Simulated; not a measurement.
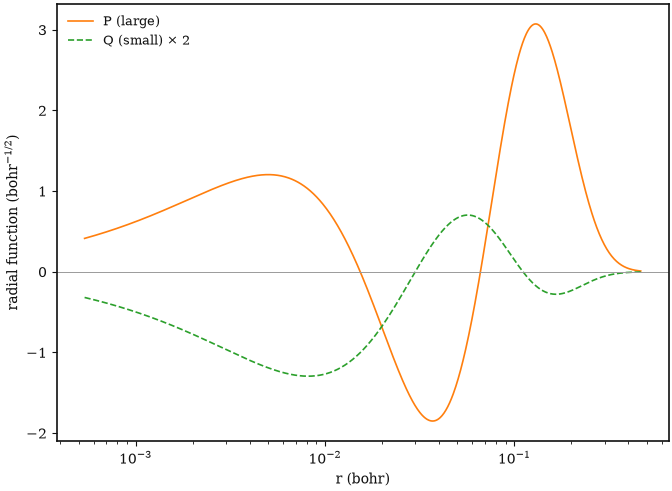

System: Np⁷⁷⁺ (Z = 93, 16 electrons), configuration [Ne] 3s2 3p4 (3p1/2: 2, 3p3/2: 2). Computed with the in-house radial solver: Dirac Kohn-Sham, BLYP, spin-unpolarised, spherical densities, finite nucleus.

The plot shows the large and small radial components of one occupied spinor.

> Which spinor (n, l, j) is it?

It is 3s1/2. The spinor has κ = −1: the large component has l = 0 and 2 radial nodes (r = 0.0154 and 0.0662 bohr), the small one has l = 1. The small component carries 1.2 % of the norm; ⟨r⟩ = 0.136 bohr and the eigenvalue is −11.60 keV. The nodes of P give n − l − 1 and its extent picks the shell; Q has as many nodes as P for κ < 0 and one more for κ > 0.

Time and hardware: the run behind this took 0.06 s on one thread (processor not recorded).
